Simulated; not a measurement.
Input

```
crystal:
  periodic: [false, false, false]
  atoms:
    - {symbol: C, position_ang: [-1.799433, 0.639691, 0.267286]}
    - {symbol: C, position_ang: [1.333917, -0.844618, 0.272109]}
    - {symbol: S, position_ang: [-0.317575, -0.290301, -2.667010]}
    - {symbol: S, position_ang: [0.948128, 2.386637, -0.768079]}
    - {symbol: W, position_ang: [0.038086, 0.466104, -0.712212]}
    - {symbol: H, position_ang: [-1.620254, 1.018018, 1.289881]}
    - {symbol: H, position_ang: [-2.492549, 1.328862, -0.241082]}
    - {symbol: H, position_ang: [-2.271645, -0.358176, 0.313085]}
    - {symbol: H, position_ang: [1.506970, -0.466992, 1.296076]}
    - {symbol: H, position_ang: [2.309096, -0.941282, -0.231582]}
    - {symbol: H, position_ang: [0.863203, -1.843397, 0.314194]}
basis:
  gaussian: {orbitals: def2-SVPD}
hamiltonian: {xc: {name: PBE0}}
output: {forces: true, orbitals: {seedname: orbitals}}
```

Run with:

```sh
dft run input.yaml --threads 2 --pin off --max-ram 6090MiB --events-out events.jsonl --progress --plain --runs-dir runs
```

Geometry: PBE0-D4/def2-SVP; core potentials replace the inner electrons of W.

Level of theory: isolated molecule in a Gaussian basis; Kohn-Sham density functional theory, functional PBE0.

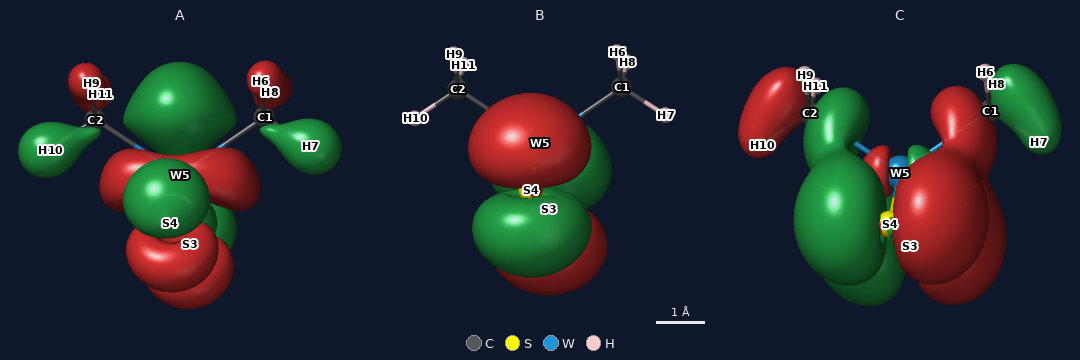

C$_{2}$H$_{6}$S$_{2}$W (SMILES [CH3][W]([CH3])(=[S])=[S]). Three frontier orbitals at ±0.08 Å⁻³ᐟ² (green and red are the two phases), in no order.

**Which picture is the HOMO−1, the HOMO and the LUMO?**

C is the HOMO−1 (−7.85 eV). Its weight (Hirshfeld) is mainly on S3 (about 35 %), S4 (about 35 %), W5 (about 15 %), C1 (about 5 %) and C2 (about 5 %). B is the HOMO (−7.23 eV). It lies mainly on S3 (about 45 %), S4 (about 45 %) and W5 (about 10 %); largely a combination of lone pairs on S3 and S4. A is the LUMO (−3.01 eV). Its weight (Hirshfeld) is mainly on W5 (about 60 %), S3 (about 10 %) and S4 (about 10 %).

**What is the HOMO–LUMO gap?**

4.22 eV between the orbital energies.

Timing: the run behind this (11 atoms in its input) took 9 s on 2 threads of Arm Neoverse V1. The host was shared, and the program was a development build.
